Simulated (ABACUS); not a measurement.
## Geometry relaxation of HfIn₄SiO₆ (part 1 of 3)

The run: geometry relaxation of HfIn₄SiO₆ (P312, 12 atoms in the cell). Method and program: Kohn-Sham DFT of a periodic cell, SCAN, SG15 ONCV 1.2 PBE (ABACUS 3.10.1).

The structure was built on a prototype by a generator; it need not be a known phase. The run did not end well.

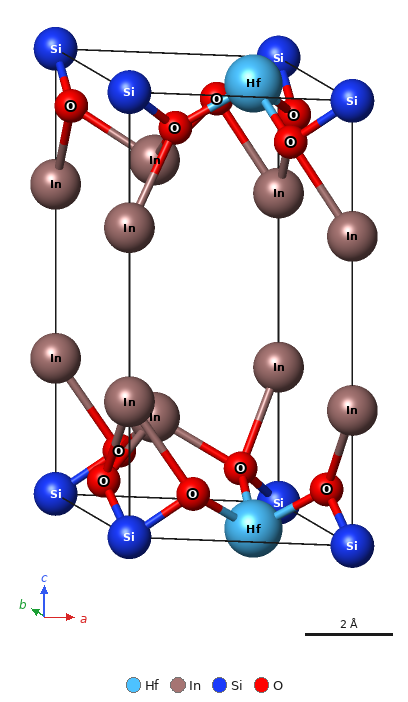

The starting structure (ball-and-stick view of the cell of the calculation, seen slightly off an axis). An atom can appear more than once, as a periodic image.

### The input
```
INPUT_PARAMETERS
suffix              HfIn4SiO6
calculation         cell-relax
basis_type          pw
pseudo_dir          ./
symmetry            1
dft_functional      scan
ecutwfc             97
pseudo_rcut         7
nspin               1
nbands              71
ks_solver           dav
smearing_method     fd
smearing_sigma      0.00367493
scf_thr             1e-08
scf_nmax            100
mixing_type         broyden
mixing_beta         0.7
cal_force           1
cal_stress          1
mixing_tau          1
relax_nmax          60
force_thr_ev        0.005
relax_method        cg
out_stru            1
stress_thr          1
press1              10
press2              10
press3              10
kpar                4
```

### File STRU
```
ATOMIC_SPECIES
Hf 178.4900 Hf_ONCV_PBE-1.2.upf
In 114.8180 In_ONCV_PBE-1.2.upf
Si 28.0850 Si_ONCV_PBE-1.2.upf
O 15.9990 O_ONCV_PBE-1.2.upf

LATTICE_CONSTANT
1.8897261246

LATTICE_VECTORS
5.2774300000 0.0000000000 0.0000000000
-2.6387200000 4.5703900000 0.0000000000
0.0000000000 0.0000000000 10.5590500000

ATOMIC_POSITIONS
Direct

Hf
0.0
1
0.6666700000 0.3333300000 0.0000000000 1 1 1

In
0.0
4
0.0000000000 0.0000000000 0.3044600000 1 1 1
0.0000000000 0.0000000000 0.6955400000 1 1 1
0.3333300000 0.6666700000 0.7891900000 1 1 1
0.3333300000 0.6666700000 0.2108100000 1 1 1

Si
0.0
1
0.0000000000 0.0000000000 0.0000000000 1 1 1

O
0.0
6
0.9730000000 0.7049600000 0.8997200000 1 1 1
0.2950400000 0.0270000000 0.1002800000 1 1 1
0.2950400000 0.2680400000 0.8997200000 1 1 1
0.7319600000 0.7049600000 0.1002800000 1 1 1
0.7319600000 0.0270000000 0.8997200000 1 1 1
0.9730000000 0.2680400000 0.1002800000 1 1 1
```

### File KPT
```
K_POINTS
0
Gamma
3 3 2 0 0 0
```

Hardware: 4 threads of Intel Xeon (Granite Rapids), 128 GiB of memory available, shared host.

Launch command:
```bash
OMP_NUM_THREADS=1 mpirun -np 4 abacus > log
```

### What the program printed
```
ABACUS v3.10.1

               Atomic-orbital Based Ab-initio Computation at UStc

 ------------------------------------------------------------------------------------

 READING GENERAL INFORMATION
                           global_out_dir = OUT.HfIn4SiO6/
                           global_in_card = INPUT
                               pseudo_dir = ./
                              orbital_dir =
                                    DSIZE = 4
                                    GSIZE = 1

 READING UNITCELL INFORMATION
                                    ntype = 4
                  lattice constant (Bohr) = 1.88973
              lattice constant (Angstrom) = 1

 READING ATOM TYPE 1
                               atom label = Hf
                      L=0, number of zeta = 1
                      L=1, number of zeta = 1
                      L=2, number of zeta = 1
             number of atom for this type = 1

 READING ATOM TYPE 2
                               atom label = In
                      L=0, number of zeta = 1
                      L=1, number of zeta = 1
                      L=2, number of zeta = 1
             number of atom for this type = 4

 READING ATOM TYPE 3
                               atom label = Si
                      L=0, number of zeta = 1
                      L=1, number of zeta = 1
                      L=2, number of zeta = 1
             number of atom for this type = 1

 READING ATOM TYPE 4
                               atom label = O
                      L=0, number of zeta = 1
                      L=1, number of zeta = 1
                      L=2, number of zeta = 1
             number of atom for this type = 6

                        TOTAL ATOM NUMBER = 12
DIRECT COORDINATES
    atom                   x                   y                   z     mag                  vx                  vy                  vz
taud_Hf1            0.6666700000        0.3333300000        0.0000000000  0.0000        0.0000000000        0.0000000000        0.0000000000
taud_In1            0.0000000000        0.0000000000        0.3044600000  0.0000        0.0000000000        0.0000000000        0.0000000000
taud_In2            0.0000000000        0.0000000000        0.6955400000  0.0000        0.0000000000        0.0000000000        0.0000000000
taud_In3            0.3333300000        0.6666700000        0.7891900000  0.0000        0.0000000000        0.0000000000        0.0000000000
taud_In4            0.3333300000        0.6666700000        0.2108100000  0.0000        0.0000000000        0.0000000000        0.0000000000
taud_Si1            0.0000000000        0.0000000000        0.0000000000  0.0000        0.0000000000        0.0000000000        0.0000000000
taud_O1            0.9730000000        0.7049600000        0.8997200000  0.0000        0.0000000000        0.0000000000        0.0000000000
taud_O2            0.2950400000        0.0270000000        0.1002800000  0.0000        0.0000000000        0.0000000000        0.0000000000
taud_O3            0.2950400000        0.2680400000        0.8997200000  0.0000        0.0000000000        0.0000000000        0.0000000000
taud_O4            0.7319600000        0.7049600000        0.1002800000  0.0000        0.0000000000        0.0000000000        0.0000000000
taud_O5            0.7319600000        0.0270000000        0.8997200000  0.0000        0.0000000000        0.0000000000        0.0000000000
taud_O6            0.9730000000        0.2680400000        0.1002800000  0.0000        0.0000000000        0.0000000000        0.0000000000

                          Volume (Bohr^3) = 1718.69
                             Volume (A^3) = 254.683

 Lattice vectors: (Cartesian coordinate: in unit of a_0)
             +5.27743                  +0                  +0
             -2.63872            +4.57039                  +0
                   +0                  +0             +10.559
 Reciprocal vectors: (Cartesian coordinate: in unit of 2 pi/a_0)
            +0.189486             +0.1094                  -0
                   -0             +0.2188                  -0
                   +0                  -0          +0.0947055
 The esolver type has been set to : ksdft_pw

                PAO radial cut off (Bohr) = 7

 Read in pseudopotential file is Hf_ONCV_PBE-1.2.upf
                     pseudopotential type = NC
          exchange-correlation functional = PBE
                 nonlocal core correction = 0
                        valence electrons = 26
                                     lmax = 3
                           number of zeta = 0
                     number of projectors = 8
                           L of projector = 0
                           L of projector = 0
                           L of projector = 1
                           L of projector = 1
                           L of projector = 2
                           L of projector = 2
                           L of projector = 3
                           L of projector = 3
 XC functional updated to : scan
          exchange-correlation functional = SCAN
                PAO radial cut off (Bohr) = 7

 Read in pseudopotential file is In_ONCV_PBE-1.2.upf
                     pseudopotential type = NC
          exchange-correlation functional = PBE
                 nonlocal core correction = 0
                        valence electrons = 13
                                     lmax = 2
                           number of zeta = 0
                     number of projectors = 6
                           L of projector = 0
                           L of projector = 0
                           L of projector = 1
                           L of projector = 1
                           L of projector = 2
                           L of projector = 2
 XC functional updated to : scan
          exchange-correlation functional = SCAN
                PAO radial cut off (Bohr) = 7

 Read in pseudopotential file is Si_ONCV_PBE-1.2.upf
                     pseudopotential type = NC
          exchange-correlation functional = PBE
                 nonlocal core correction = 0
                        valence electrons = 4
                                     lmax = 1
                           number of zeta = 0
                     number of projectors = 4
                           L of projector = 0
                           L of projector = 0
                           L of projector = 1
                           L of projector = 1
 XC functional updated to : scan
          exchange-correlation functional = SCAN
                PAO radial cut off (Bohr) = 7

 Read in pseudopotential file is O_ONCV_PBE-1.2.upf
                     pseudopotential type = NC
          exchange-correlation functional = PBE
                 nonlocal core correction = 0
                        valence electrons = 6
                                     lmax = 1
                           number of zeta = 0
                     number of projectors = 4
                           L of projector = 0
                           L of projector = 0
                           L of projector = 1
                           L of projector = 1
 XC functional updated to : scan
          exchange-correlation functional = SCAN
     initial pseudo atomic orbital number = 0

 SETUP THE ELECTRONS NUMBER
            electron number of element Hf = 26
      total electron number of element Hf = 26
            electron number of element In = 13
      total electron number of element In = 52
            electron number of element Si = 4
      total electron number of element Si = 4
             electron number of element O = 6
       total electron number of element O = 36
            AUTOSET number of electrons:  = 118
                           occupied bands = 59
                                   NBANDS = 71
                                   NLOCAL = 108

%%%%%%%%%%%%%%%%%%%%%%%%%%%%%%%%%%%%%%%%%%%%%%%%%%%%%%%%%%%%%%%%%%%%%%%%%%%%%%%%%%%%%%%%%%%%%%%%%%%%%%%%%%
 Warning: the number of valence electrons in pseudopotential > 4 for Hf: [Xe] 4f14 5d2 6s2
 Warning: the number of valence electrons in pseudopotential > 3 for In: [Kr] 4d10 5s2 5p1
 Pseudopotentials with additional electrons can yield (more) accurate outcomes, but may be less efficient.
 If you're confident that your chosen pseudopotential is appropriate, you can safely ignore this warning.
%%%%%%%%%%%%%%%%%%%%%%%%%%%%%%%%%%%%%%%%%%%%%%%%%%%%%%%%%%%%%%%%%%%%%%%%%%%%%%%%%%%%%%%%%%%%%%%%%%%%%%%%%%

 SETUP THE PLANE WAVE BASIS
 energy cutoff for charge/potential (unit:Ry) = 388
            fft grid for charge/potential = [ 64, 64, 125 ]
                        fft grid division = [ 1, 1, 1 ]
        big fft grid for charge/potential = [ 64, 64, 125 ]
                                     nbxx = 512000
                                     nrxx = 512000

 SETUP PLANE WAVES FOR CHARGE/POTENTIAL
                    number of plane waves = 221681
                         number of sticks = 2677

 PARALLEL PW FOR CHARGE/POTENTIAL
     PROC   COLUMNS(POT)             PW
        1           2677         221681
 --------------- sum -------------------
        1           2677         221681
                            number of |g| = 56121
                                  max |g| = 35.0933
                                  min |g| = 0

----------- Double Check Mixing Parameters Begin ------------
mixing_type: broyden
mixing_beta: 0.7
mixing_gg0: 1
mixing_gg0_min: 0.1
mixing_ndim: 8
----------- Double Check Mixing Parameters End ------------

 LATTICE VECTORS: (CARTESIAN COORDINATE: IN UNIT OF A0)
             +5.27743                  +0                  +0
             -2.63872            +4.57039                  +0
                   +0                  +0             +10.559
                       right hand lattice = 1
                                   NORM_A = 5.27743
                                   NORM_B = 5.27743
                                   NORM_C = 10.559
                           ALPHA (DEGREE) = 90
                           BETA  (DEGREE) = 90
                           GAMMA (DEGREE) = 120

 The lattice vectors have been changed (STRU_SIMPLE.cif)

(for optimal symmetric configuration:)
                             BRAVAIS TYPE = 12
                     BRAVAIS LATTICE NAME = 12. Monoclinic P (simple)
                                    ibrav = 12
                                    IBRAV = 12
                                  BRAVAIS = SIMPLE MONOLINIC CELL
                       LATTICE CONSTANT A = 5.27743
                                B/A RATIO = 2.00079
                                C/A RATIO = 1.73205
                                COS(BETA) = -0.866026
Original cell was already a primitive cell.
                        ROTATION MATRICES = 4
              PURE POINT GROUP OPERATIONS = 1
                   SPACE GROUP OPERATIONS = 1
                              POINT GROUP = C_1
               POINT GROUP IN SPACE GROUP = C_1

 SETUP K-POINTS
                                    nspin = 1
                   Input type of k points = Monkhorst-Pack(Gamma)
                                   nkstot = 18
                       right hand lattice = 1
(for reciprocal lattice: )
                             BRAVAIS TYPE = 4
                     BRAVAIS LATTICE NAME = 04. Hexagonal cell
                                    ibrav = 4
Error: Bravais lattice type of reciprocal lattice is not compatible with that of real space lattice:
ibrav of real space lattice: 12. Monoclinic P (simple)
ibrav of reciprocal lattice: 04. Hexagonal cell
(which should be 12).
                               nkstot_ibz = 10
K-POINTS REDUCTION ACCORDING TO SYMMETRY
     IBZ    DIRECT_X    DIRECT_Y    DIRECT_Z  WEIGHT  ibz2bz
       1  0.00000000  0.00000000  0.00000000  0.0556       0
       2  0.33333333  0.00000000  0.00000000  0.1111       1
       3  0.00000000  0.33333333  0.00000000  0.1111       3
       4  0.33333333  0.33333333  0.00000000  0.1111       4
       5 -0.33333333  0.33333333  0.00000000  0.1111       5
       6  0.00000000  0.00000000  0.50000000  0.0556       9
       7  0.33333333  0.00000000  0.50000000  0.1111      10
       8  0.00000000  0.33333333  0.50000000  0.1111      12
       9  0.33333333  0.33333333  0.50000000  0.1111      13
      10 -0.33333333  0.33333333  0.50000000  0.1111      14

                               nkstot now = 10
[... K-POINTS DIRECT COORDINATES: 10 rows ...]

           k-point number in this process = 3
       minimum distributed K point number = 2

[... K-POINTS CARTESIAN COORDINATES: 3 rows ...]

[... K-POINTS DIRECT COORDINATES: 3 rows ...]

 SETUP PLANE WAVES FOR WAVE FUNCTIONS
     energy cutoff for wavefunc (unit:Ry) = 97
              fft grid for wave functions = [ 64, 64, 125 ]
                    number of plane waves = 29735
                         number of sticks = 691

 PARALLEL PW FOR WAVE FUNCTIONS
     PROC   COLUMNS(POT)             PW
        1            691          29735
 --------------- sum -------------------
        1            691          29735

 SETUP NONLOCAL PSEUDOPOTENTIALS IN PLANE WAVE BASIS
 Hf non-local projectors:
 projector 1 L=0
 projector 2 L=0
 projector 3 L=1
 projector 4 L=1
 projector 5 L=2
 projector 6 L=2
 projector 7 L=3
 projector 8 L=3
 In non-local projectors:
 projector 1 L=0
 projector 2 L=0
 projector 3 L=1
 projector 4 L=1
 projector 5 L=2
 projector 6 L=2
 Si non-local projectors:
 projector 1 L=0
 projector 2 L=0
 projector 3 L=1
 projector 4 L=1
 O non-local projectors:
 projector 1 L=0
 projector 2 L=0
 projector 3 L=1
 projector 4 L=1
      TOTAL NUMBER OF NONLOCAL PROJECTORS = 160

 Init Non-Local PseudoPotential table :
 Init Non-Local-Pseudopotential done.

                                     npwx = 27735

 -------------------------------------------
 STEP OF RELAXATION : 1
 -------------------------------------------

                                 init_chg = atomic

 PW ALGORITHM --------------- ION=   1  ELEC=   1--------------------------------

 Density error is 3.08164215445
                          Error Threshold = 0.01
----------------------------------------------------------
     Energy           Rydberg                 eV
----------------------------------------------------------
 E_KohnSham     -1060.3431200995     -14426.7082684517
 E_Harris       -1036.3033897664     -14099.6309575383
 E_Fermi        0.5459539992         7.4280852352
----------------------------------------------------------

 PW ALGORITHM --------------- ION=   1  ELEC=   2--------------------------------

 Density error is 1.95105076279
                          Error Threshold = 0.00261156114784
----------------------------------------------------------
     Energy           Rydberg                 eV
----------------------------------------------------------
 E_KohnSham     -1061.6380124640     -14444.3261829056
 E_Harris       -1064.3903471614     -14481.7736175932
 E_Fermi        0.5731107872         7.7975722914
----------------------------------------------------------
```

The SCAN cell relaxation behind this (12 atoms in its input) was stopped at its time limit after 30 min of wall time on 4 MPI ranks of Intel Xeon 6975P-C (Granite Rapids). The machine was shared with other jobs, which can slow a run.
